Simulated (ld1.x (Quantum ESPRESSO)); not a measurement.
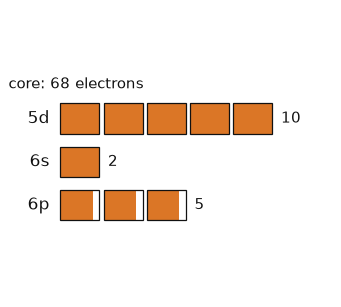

The valence shells of the reference configuration: a box for each of the 2l + 1 orbitals, shaded by the share of the shell that is filled, with the electron count at the right.

## Pseudopotential generation, with input and output: At

Astatine (At, Z = 85), core [Xe] 4f14, reference valence 5d10 6s2 6p5, valence charge 17. Level asked for: PAW potential, PBE, scalar-relativistic, made with ld1.x (Quantum ESPRESSO) 7.5.

### What the run reported

- outcome: ended with an error
- hardware: 1 CPU thread, shared host

### What went wrong

The generator stopped with the message “new_paw_hamiltonian: negative rho”. In words: the spherical valence density built from the smooth waves and the augmentation charge turned negative at some radius.

### Input file
```
 &input
   title='At', zed=85., rel=1, dft='PBE', iswitch=3,
   config='[Xe] 4f14 5d10 6s2 6p5',
   nld=3, rlderiv=2.30, eminld=-5.0, emaxld=5.0, deld=0.02
 /
 &inputp
   pseudotype=3, lpaw=.true., tm=.true., lloc=-2, rcloc=1.65,
   nlcc=.true., new_core_ps=.true., rcore=1.25,
   which_augfun='PSQ', rmatch_augfun_nc=.true.,
   file_pseudopw='At.UPF', file_wfcaegen='ae.wfc', file_wfcncgen='nc.wfc', file_beta='beta', file_chi='chi', file_wfcusgen='us.wfc'
 /
6
6S  1  0   2.00   0.00  1.20  1.70  0.0
6S  1  0   0.00   1.60  1.20  1.70  0.0
6P  2  1   5.00   0.00  1.70  2.10  0.0
6P  2  1   0.00   0.05  1.70  2.10  0.0
5D  3  2  10.00   0.00  1.30  1.60  0.0
5D  3  2   0.00   0.50  1.30  1.60  0.0
 &test
   configts(1)='5d10 6s2 6p5'
 /
```

Command:
```bash
ld1.x < At.in > At.out
```

### Output
```
     Program LD1 v.7.5
     --------------------------- All-electron run ----------------------------

     At
     scalar relativistic calculation

     atomic number is 85.00
     dft =PBE   lsd =0 sic =0 latt =0  beta=0.20 tr2=1.0E-14
     Exchange-correlation= PBE
                           (   1   4   3   4   0   0   0)
     mesh =1285 r(mesh) = 100.21809 a.u. xmin = -7.00 dx = 0.01250
     1 Ry =  13.60569312 eV, c = 137.03599908

     n l     nl                  e(Ry)          e(Ha)          e(eV)
     1 0     1S 1( 2.00)     -7051.8143     -3525.9072    -95944.8215
     2 0     2S 1( 2.00)     -1278.3993      -639.1996    -17393.5081
     2 1     2P 1( 6.00)     -1086.8586      -543.4293    -14787.4641
     3 0     3S 1( 2.00)      -311.9139      -155.9569     -4243.8047
     3 1     3P 1( 6.00)      -257.5942      -128.7971     -3504.7476
     4 0     4S 1( 2.00)       -73.4660       -36.7330      -999.5559
     4 1     4P 1( 6.00)       -55.6838       -27.8419      -757.6169
     3 2     3D 1(10.00)      -204.8386      -102.4193     -2786.9709
     5 0     5S 1( 2.00)       -13.7093        -6.8546      -186.5245
     5 1     5P 1( 6.00)        -8.5867        -4.2934      -116.8281
     4 2     4D 1(10.00)       -35.9179       -17.9590      -488.6882
     4 3     4F 1(14.00)       -14.2949        -7.1475      -194.4923
     5 2     5D 1(10.00)        -2.9123        -1.4561       -39.6237
     6 0     6S 1( 2.00)        -1.4240        -0.7120       -19.3740
     6 1     6P 1( 5.00)        -0.4900        -0.2450        -6.6669

     final scf error:  7.9E-16 reached in  26 iterations

     Etot =  -45735.860677 Ry,  -22867.930338 Ha, -622268.085087 eV

     Ekin =   52288.473810 Ry,   26144.236905 Ha,  711420.928535 eV
     Encl = -114639.010834 Ry,  -57319.505417 Ha,-1559743.201325 eV
     Eh   =   17436.947746 Ry,    8718.473873 Ha,  237241.760040 eV
     Exc  =    -822.271400 Ry,    -411.135700 Ha,  -11187.572337 eV

     normalization and overlap integrals

     s(1S/1S) =  1.000000  <r> =   0.0153  <r2> =    0.0003  r(max) =   0.0093
     s(2S/2S) =  1.000000  <r> =   0.0643  <r2> =    0.0049  r(max) =   0.0541
     s(2P/2P) =  1.000000  <r> =   0.0588  <r2> =    0.0042  r(max) =   0.0454
     s(3S/3S) =  1.000000  <r> =   0.1659  <r2> =    0.0315  r(max) =   0.1526
     s(3P/3P) =  1.000000  <r> =   0.1685  <r2> =    0.0329  r(max) =   0.1545
     s(4S/4S) =  1.000000  <r> =   0.3632  <r2> =    0.1488  r(max) =   0.3438
     s(4P/4P) =  1.000000  <r> =   0.3884  <r2> =    0.1713  r(max) =   0.3614
     s(3D/3D) =  1.000000  <r> =   0.1528  <r2> =    0.0273  r(max) =   0.1265
     s(5S/5S) =  1.000000  <r> =   0.7885  <r2> =    0.6956  r(max) =   0.7370
     s(5P/5P) =  1.000000  <r> =   0.8950  <r2> =    0.9011  r(max) =   0.8248
     s(4D/4D) =  1.000000  <r> =   0.4064  <r2> =    0.1903  r(max) =   0.3706
     s(4F/4F) =  1.000000  <r> =   0.4177  <r2> =    0.2071  r(max) =   0.3270
     s(5D/5D) =  1.000000  <r> =   1.1226  <r2> =    1.4476  r(max) =   0.9703
     s(6S/6S) =  1.000000  <r> =   1.9533  <r2> =    4.3023  r(max) =   1.7029
     s(6P/6P) =  1.000000  <r> =   2.6349  <r2> =    7.9908  r(max) =   2.1866

     ------------------------ End of All-electron run ------------------------

     --------------------- Generating PAW atomic setup --------------------

      Generating local potential from pseudized AE potential:
      Matching radius rcloc =   1.6500
      Enforcing V''(0)=0 (lloc=-2)

      Local pseudo, rcloc= 1.661 Estimated cut-off energy=    11.75 Ry

      Computing core charge for nlcc:

       r > 1.26 : true rho core
      Core charge pseudized with two Bessel functions
      Integrated core pseudo-charge :  13.56
      Wfc-us  6S rcutus= 1.703  Estimated cut-off energy=    15.27 Ry
      Wfc-us  6S rcutus= 1.703  Estimated cut-off energy=    19.84 Ry
      Wfc-us  6P rcutus= 2.080  Estimated cut-off energy=    17.10 Ry
      Wfc-us  6P rcutus= 2.080  Estimated cut-off energy=    17.85 Ry
      Wfc-us  5D rcutus= 1.620  Estimated cut-off energy=    45.84 Ry
      Wfc-us  5D rcutus= 1.620  Estimated cut-off energy=    77.50 Ry

     Required augmentation: PSQ   radius:    2.100000

     Q pseudized with Bessel functions
     Expected ecutrho=     248.6488 due to l1=  2   l2=  2

 %%%%%%%%%%%%%%%%%%%%%%%%%%%%%%%%%%%%%%%%%%%%%%%%%%%%%%%%%%%%%%%%%%%%%%%%%%%%%%
     Error in routine new_paw_hamiltonian (1):
     negative rho
 %%%%%%%%%%%%%%%%%%%%%%%%%%%%%%%%%%%%%%%%%%%%%%%%%%%%%%%%%%%%%%%%%%%%%%%%%%%%%%

     stopping ...
```

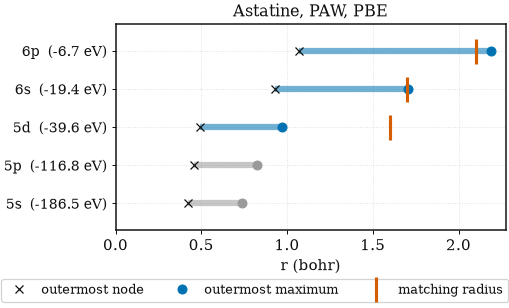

Outer shells of the all-electron reference atom: each bar runs from the outermost node (or the nucleus) to the outermost maximum of u(r); the tick is the radius chosen for the pseudo-wave. Shells without a tick have no pseudo-wave of their own. Levels, nodes and maxima are from ld1.x, scalar-relativistic.

- Radii against the shells: 5d: 1.60 bohr, outside the maximum; 6s: 1.70 bohr, between node and maximum; 6p: 2.10 bohr, between node and maximum.

Timing: the run behind this lasted 0.19 s of wall time on one thread (processor not recorded).
